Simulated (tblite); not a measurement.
Run report: C₆H₁₇AlS, geometry relaxation

The run: geometry relaxation of C₆H₁₇AlS, SMILES C[S+](C)[AlH2-][C](C)(C)C. Method and program: GFN2-xTB geometry optimisation, gas phase (tblite 0.8.0).

It belongs to a series of runs on one base structure; here: H on Al replaced by tBu.

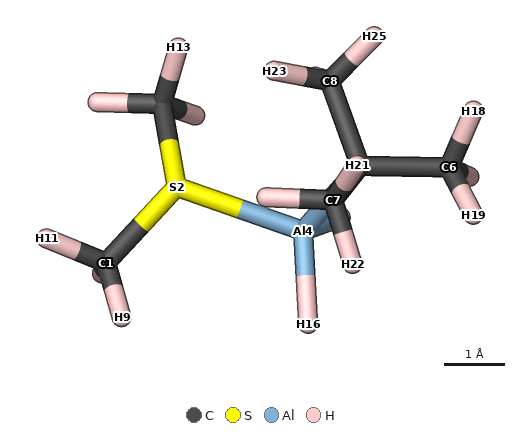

**Figure 1.** The input geometry (stick view, seen at a tilt; atoms are numbered from 1 in the order of the input). Sticks mark near contacts.

### Input
```
{"job": {"kind": "relax", "xc": "GFN2-xTB", "basis": "xTB"}, "charge": 0, "multiplicity": 1}
C     -2.973000    -1.431500     0.601700
S     -1.755300    -0.180400     0.418900
C     -2.429200     1.362400    -0.077800
Al    -0.048600    -0.804600    -0.896100
C      1.559600     0.051600    -0.050100
C      2.722400     0.123600    -0.993800
C      1.833400    -0.771000     1.184400
C      1.111800     1.460600     0.306200
H     -2.515000    -2.419700     0.774000
H     -3.621800    -1.408800    -0.312300
H     -3.623500    -1.132800     1.471000
H     -2.462800     1.366300    -1.189000
H     -1.873200     2.210300     0.366400
H     -3.501000     1.402300     0.247000
H     -0.259600    -0.290600    -2.393900
H      0.137000    -2.401700    -0.884000
H      2.464400     0.170300    -2.055000
H      3.350000     0.998100    -0.692100
H      3.374200    -0.761900    -0.788900
H      0.868500    -0.763000     1.755000
H      2.652700    -0.331400     1.782700
H      2.050700    -1.809400     0.836500
H      0.638000     1.487600     1.312900
H      0.340100     1.722300    -0.458800
H      1.949200     2.175700     0.301500
```

The first line tells a small driver script what to run in tblite; the rest is the geometry in Å.

Hardware: 1 CPU thread, shared host.

Launched with:
```bash
OMP_NUM_THREADS=1 python <driver script> task.json out
```

### What the program printed
```
step      E/eV     max force
  0    -701.13400    3.357
  1    -701.64425    2.579
  2    -701.95423    1.321
  3    -702.09157    0.857
  4    -702.18819    0.635
  5    -702.22846    0.487
  6    -702.25513    0.317
  7    -702.27835    0.307
  8    -702.29542    0.297
  9    -702.30847    0.283
 10    -702.32314    0.294
 11    -702.33927    0.336
 12    -702.35523    0.359
 13    -702.37336    0.346
 14    -702.39742    0.443
 15    -702.42826    0.425
 16    -702.45737    0.412
 17    -702.47473    0.236
 18    -702.48420    0.212
 19    -702.49231    0.210
 20    -702.50241    0.275
 21    -702.51479    0.340
 22    -702.52879    0.280
 23    -702.54331    0.297
 24    -702.55680    0.255
 25    -702.56831    0.261
 26    -702.57834    0.212
 27    -702.58640    0.168
 28    -702.59227    0.136
 29    -702.59691    0.195
 30    -702.60142    0.211
 31    -702.60636    0.185
 32    -702.61151    0.161
 33    -702.61647    0.151
 34    -702.62080    0.167
 35    -702.62418    0.148
 36    -702.62750    0.135
 37    -702.63145    0.119
 38    -702.63509    0.132
 39    -702.63798    0.133
 40    -702.64006    0.093
 41    -702.64157    0.084
 42    -702.64282    0.087
 43    -702.64418    0.080
 44    -702.64610    0.113
 45    -702.64902    0.147
 46    -702.65320    0.191
 47    -702.65808    0.176
 48    -702.66321    0.160
 49    -702.66794    0.180
 50    -702.67323    0.152
 51    -702.67681    0.114
 52    -702.67990    0.115
 53    -702.68206    0.100
 54    -702.68471    0.127
 55    -702.68737    0.111
 56    -702.69021    0.104
 57    -702.69225    0.095
 58    -702.69456    0.117
 59    -702.69680    0.150
 60    -702.70016    0.160
 61    -702.70347    0.140
 62    -702.70707    0.115
 63    -702.71036    0.113
 64    -702.71323    0.110
 65    -702.71505    0.107
 66    -702.71675    0.091
 67    -702.71807    0.071
 68    -702.71969    0.071
 69    -702.72054    0.077
 70    -702.72189    0.080
 71    -702.72314    0.079
 72    -702.72466    0.075
 73    -702.72593    0.092
 74    -702.72700    0.080
 75    -702.72797    0.059
 76    -702.72904    0.068
 77    -702.73015    0.072
 78    -702.73113    0.065
 79    -702.73187    0.060
 80    -702.73242    0.056
 81    -702.73285    0.060
 82    -702.73324    0.061
 83    -702.73369    0.062
 84    -702.73440    0.074
 85    -702.73501    0.072
 86    -702.73566    0.046
 87    -702.73602    0.038
 88    -702.73625    0.035
 89    -702.73648    0.031
 90    -702.73674    0.039
 91    -702.73700    0.050
 92    -702.73724    0.041
 93    -702.73746    0.035
 94    -702.73771    0.038
 95    -702.73803    0.041
 96    -702.73840    0.051
 97    -702.73875    0.042
 98    -702.73903    0.041
 99    -702.73928    0.034
100    -702.73956    0.046
101    -702.73993    0.055
102    -702.74035    0.032
103    -702.74061    0.031
104    -702.74083    0.031
105    -702.74107    0.037
106    -702.74137    0.036
107    -702.74166    0.027
108    -702.74186    0.028
109    -702.74198    0.023
110    -702.74209    0.026
111    -702.74218    0.027
112    -702.74229    0.025
113    -702.74240    0.022
114    -702.74250    0.020
115    -702.74260    0.018
116    -702.74269    0.019
117    -702.74277    0.020
118    -702.74286    0.024
119    -702.74296    0.021
120    -702.74306    0.020
121    -702.74314    0.020
122    -702.74322    0.020
123    -702.74333    0.023
124    -702.74346    0.025
125    -702.74361    0.026
126    -702.74375    0.024
127    -702.74387    0.026
128    -702.74398    0.028
129    -702.74412    0.034
130    -702.74425    0.029
131    -702.74438    0.023
132    -702.74452    0.027
133    -702.74469    0.033
134    -702.74496    0.049
135    -702.74532    0.049
136    -702.74571    0.034
137    -702.74604    0.035
138    -702.74630    0.046
139    -702.74648    0.067
140    -702.74666    0.041
141    -702.74679    0.019
142    -702.74688    0.019
143    -702.74694    0.023
144    -702.74700    0.019
145    -702.74703    0.012
146    -702.74706    0.012
147    -702.74710    0.021
148    -702.74716    0.024
149    -702.74721    0.019
150    -702.74725    0.011
151    -702.74728    0.010
```

### Trajectory as extended XYZ (Å, eV, eV/Å), 4 of the 152 frames kept, from step=0 to step=151
```
25
Properties=species:S:1:pos:R:3:forces:R:3 step=0 energy=-701.13400
C    -2.9730   -1.4315    0.6017   -2.5550  -0.1230  -0.1070
S    -1.7553   -0.1804    0.4189    1.8160  -0.0760   1.9130
C    -2.4292    1.3624   -0.0778   -2.1500   0.9480  -0.9700
Al   -0.0486   -0.8046   -0.8961    1.9960  -1.3930  -2.3120
C     1.5596    0.0516   -0.0501   -1.4320  -0.1470  -0.3490
C     2.7224    0.1236   -0.9938    1.8780  -0.1900   0.7810
C     1.8334   -0.7710    1.1844    0.0550  -0.2160   0.3680
C     1.1118    1.4606    0.3062   -0.4830   0.5320   0.3660
H    -2.5150   -2.4197    0.7740   -0.1050   0.6770  -0.2240
H    -3.6218   -1.4088   -0.3123    0.4710  -0.4830   0.7160
H    -3.6235   -1.1328    1.4710    0.5620  -0.5330  -0.6510
H    -2.4628    1.3663   -1.1890    0.2800   0.4740   0.5810
H    -1.8732    2.2103    0.3664   -0.2560  -0.7100  -0.3950
H    -3.5010    1.4023    0.2470    0.8290   0.1300  -0.0330
H    -0.2596   -0.2906   -2.3939   -0.5100   0.2230   0.4640
H     0.1370   -2.4017   -0.8840   -0.6160   0.3360   0.3910
H     2.4644    0.1703   -2.0550   -0.0010   0.0420   0.3150
H     3.3500    0.9981   -0.6921   -0.1860  -0.4110  -0.6470
H     3.3742   -0.7619   -0.7889   -0.4750   0.4830  -0.6380
H     0.8685   -0.7630    1.7550    0.8850  -0.3030   0.0140
H     2.6527   -0.3314    1.7827   -0.2970  -0.5390  -0.0130
H     2.0507   -1.8094    0.8365   -0.0090   0.6900   0.6540
H     0.6380    1.4876    1.3129    0.1700   0.0610  -0.5780
H     0.3401    1.7223   -0.4588    0.5680   0.5340   0.4050
H     1.9492    2.1757    0.3015   -0.4340  -0.0070  -0.0520
25
Properties=species:S:1:pos:R:3:forces:R:3 step=50 energy=-702.67323
C    -2.9523   -1.4515    0.4055   -0.1020   0.0030  -0.0070
S    -1.7873   -0.1409    0.8534    0.0090  -0.0630   0.0420
C    -2.5406    1.2570   -0.0183   -0.0250   0.0810  -0.0500
Al   -0.0986   -0.8795   -0.8243   -0.0770  -0.0490  -0.1210
C     1.5285    0.0701   -0.0571    0.0170   0.0850   0.0320
C     2.7187    0.0641   -1.0268    0.0720   0.0130  -0.0600
C     1.9624   -0.6466    1.2318    0.0140  -0.0280   0.0560
C     1.2212    1.5425    0.2706   -0.0170   0.0840   0.0230
H    -2.5259   -2.4000    0.7230    0.0130   0.0830   0.0190
H    -3.1064   -1.4687   -0.6746    0.0510   0.0410   0.0850
H    -3.8820   -1.2657    0.9392   -0.0090  -0.0470  -0.1120
H    -2.4903    1.1014   -1.0947    0.0110  -0.0410   0.0290
H    -1.9660    2.1374    0.2489    0.0170   0.0220   0.0040
H    -3.5689    1.3831    0.3091    0.0230  -0.0760   0.0150
H    -0.9017   -0.3091   -2.0559    0.0100  -0.0150   0.0610
H    -0.3186   -2.4003   -0.5471    0.0380  -0.0300   0.0190
H     2.4815    0.6290   -1.9275   -0.0380   0.0170  -0.0490
H     3.6059    0.5141   -0.5730   -0.0220  -0.0230   0.0020
H     2.9691   -0.9513   -1.3339    0.0070  -0.0450   0.0380
H     1.1447   -0.6981    1.9519   -0.0930   0.0580   0.0060
H     2.8010   -0.1375    1.7090    0.0330   0.0260  -0.0020
H     2.2676   -1.6690    1.0139    0.0080  -0.0530  -0.0640
H     0.4112    1.6276    1.0009    0.0860  -0.0480   0.0210
H     0.9136    2.0700   -0.6353    0.0230   0.0040   0.0290
H     2.1022    2.0459    0.6775   -0.0470   0.0030  -0.0150
25
Properties=species:S:1:pos:R:3:forces:R:3 step=101 energy=-702.73993
C    -2.9440   -1.5112    0.2752   -0.0410  -0.0010  -0.0360
S    -1.8723   -0.2285    0.9593    0.0270   0.0110   0.0070
C    -2.4905    1.2195    0.0583    0.0080  -0.0010   0.0070
Al   -0.1277   -0.8940   -0.6972   -0.0040   0.0180  -0.0190
C     1.4737    0.1845   -0.0506    0.0150   0.0240   0.0120
C     2.5902    0.0684   -1.1019   -0.0010  -0.0070  -0.0040
C     1.9104   -0.5980    1.2026    0.0130  -0.0020  -0.0030
C     1.3311    1.6664    0.3266   -0.0020   0.0250   0.0110
H    -2.7879   -2.4075    0.8674    0.0140   0.0070  -0.0020
H    -2.6668   -1.7013   -0.7645   -0.0150  -0.0070   0.0090
H    -3.9803   -1.1949    0.3515    0.0140   0.0200  -0.0020
H    -2.3469    1.0818   -1.0115    0.0080  -0.0140   0.0030
H    -1.9156    2.0730    0.4014    0.0080   0.0090   0.0020
H    -3.5396    1.3630    0.2978   -0.0100  -0.0200  -0.0050
H    -0.9991   -0.5148   -1.9525    0.0050  -0.0030   0.0110
H    -0.1842   -2.4029   -0.2933    0.0050  -0.0230   0.0070
H     2.3280    0.6187   -2.0064   -0.0130  -0.0110   0.0060
H     3.5385    0.4624   -0.7275   -0.0180  -0.0140  -0.0030
H     2.7390   -0.9774   -1.3798    0.0060   0.0060   0.0010
H     1.1553   -0.5085    1.9877    0.0250  -0.0090  -0.0030
H     2.8629   -0.2367    1.5945   -0.0090   0.0040   0.0030
H     2.0207   -1.6588    0.9607   -0.0130   0.0100   0.0000
H     0.5994    1.7932    1.1263    0.0010  -0.0060  -0.0010
H     1.0101    2.2569   -0.5315   -0.0120  -0.0100  -0.0050
H     2.2850    2.0710    0.6739   -0.0100  -0.0040   0.0060
25
Properties=species:S:1:pos:R:3:forces:R:3 step=151 energy=-702.74728
C    -3.0022   -1.4880    0.1970   -0.0060   0.0010  -0.0070
S    -1.9065   -0.2803    0.9772    0.0030   0.0070   0.0000
C    -2.3826    1.2121    0.0642   -0.0030   0.0000  -0.0030
Al   -0.1210   -0.9567   -0.6166   -0.0040  -0.0050  -0.0030
C     1.4478    0.1784    0.0038   -0.0010   0.0030  -0.0050
C     2.4822    0.0718   -1.1306    0.0030   0.0000   0.0020
C     1.9981   -0.5683    1.2318    0.0010   0.0040  -0.0070
C     1.2832    1.6623    0.3643    0.0030   0.0010  -0.0020
H    -2.9154   -2.4074    0.7674   -0.0070  -0.0010   0.0010
H    -2.6874   -1.6615   -0.8340    0.0020  -0.0030   0.0010
H    -4.0232   -1.1205    0.2355   -0.0010  -0.0010   0.0050
H    -2.0732    1.1233   -0.9765   -0.0050   0.0020   0.0010
H    -1.8744    2.0485    0.5327   -0.0050  -0.0060   0.0000
H    -3.4578    1.3417    0.1418    0.0030   0.0030  -0.0030
H    -0.9313   -0.6054   -1.9208    0.0000   0.0020   0.0050
H    -0.1794   -2.4587   -0.1847    0.0040  -0.0060   0.0010
H     2.1175    0.5702   -2.0305   -0.0010  -0.0010   0.0090
H     3.4383    0.5218   -0.8535   -0.0040  -0.0010  -0.0020
H     2.6576   -0.9769   -1.3825    0.0000   0.0060   0.0070
H     1.3183   -0.4604    2.0791    0.0070  -0.0060  -0.0030
H     2.9799   -0.1933    1.5262    0.0010  -0.0050   0.0040
H     2.0889   -1.6350    1.0080    0.0040   0.0050   0.0020
H     0.6033    1.7800    1.2095    0.0060  -0.0010  -0.0070
H     0.8845    2.2225   -0.4818    0.0020   0.0030   0.0080
H     2.2438    2.1037    0.6397   -0.0010   0.0010  -0.0020
```

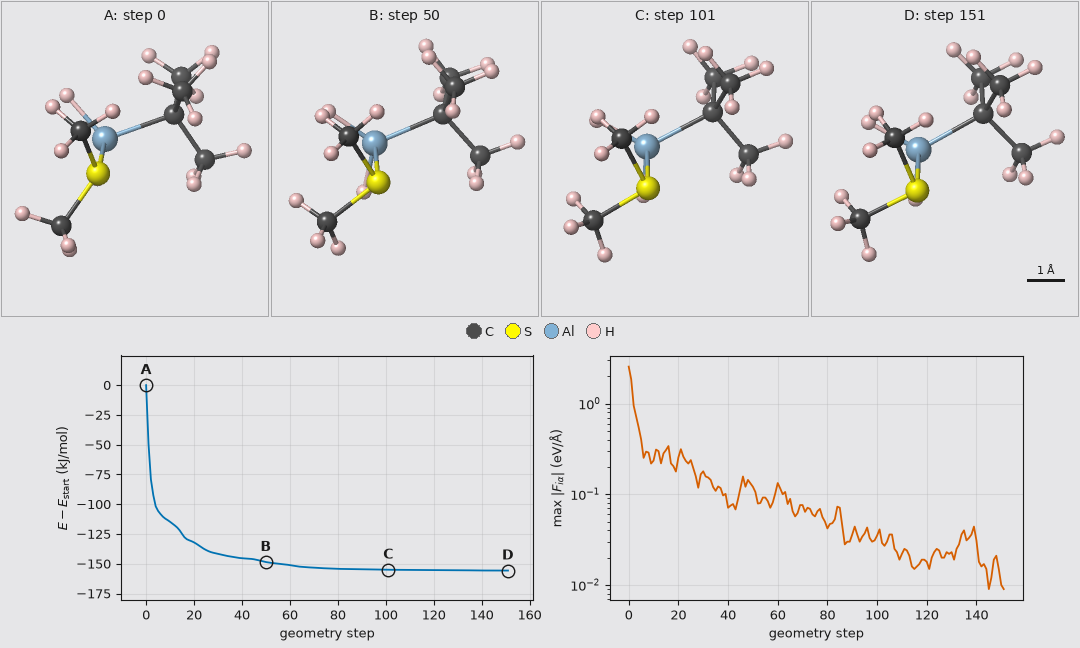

**Figure 2.** Frames of the relaxation (ball-and-stick view, seen at a tilt) above the curves, on which the letters mark them (steps are counted from 0).

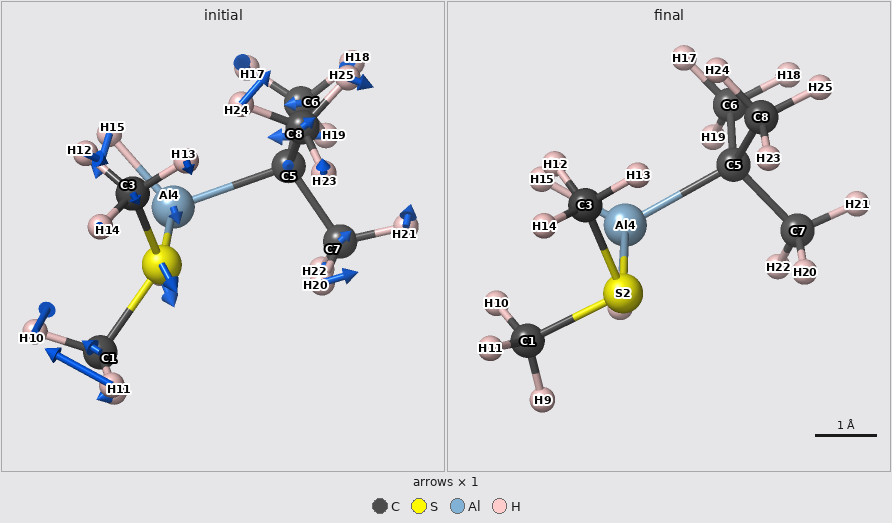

**Figure 3.** Before (left) and after (right) the relaxation, at one scale (ball-and-stick view, seen at a tilt). The blue arrows give the displacements, at true length. The largest move after the best rigid fit is that of H11, 1.29 Å. Largest moves by element: H 1.29 Å, S 0.59 Å, C 0.41 Å, Al 0.32 Å. Distances before and after: S2–Al4 2.243 → 2.487 Å, C1–S2 1.755 → 1.808 Å, Al4–H16 1.608 → 1.564 Å, C1–H11 1.126 → 1.086 Å. Among the angles that change: C1–S2–Al4 113.0° → 88.7°, S2–Al4–H16 111.1° → 93.3°, Al4–C5–C8 104.9° → 121.9°. Over 151 geometry steps the energy falls by 155.7 kJ/mol. The largest force component goes from 2.6 to 0.009 eV/Å. (Atoms are counted from 1 in the order of the input.)

### Summary

- outcome: converged
- total energy: −702.7473 eV
- wall time: 1.4 s
- peak memory: 0.18 GiB

Hardware: one thread of Arm Neoverse V2. The machine was shared with other jobs.
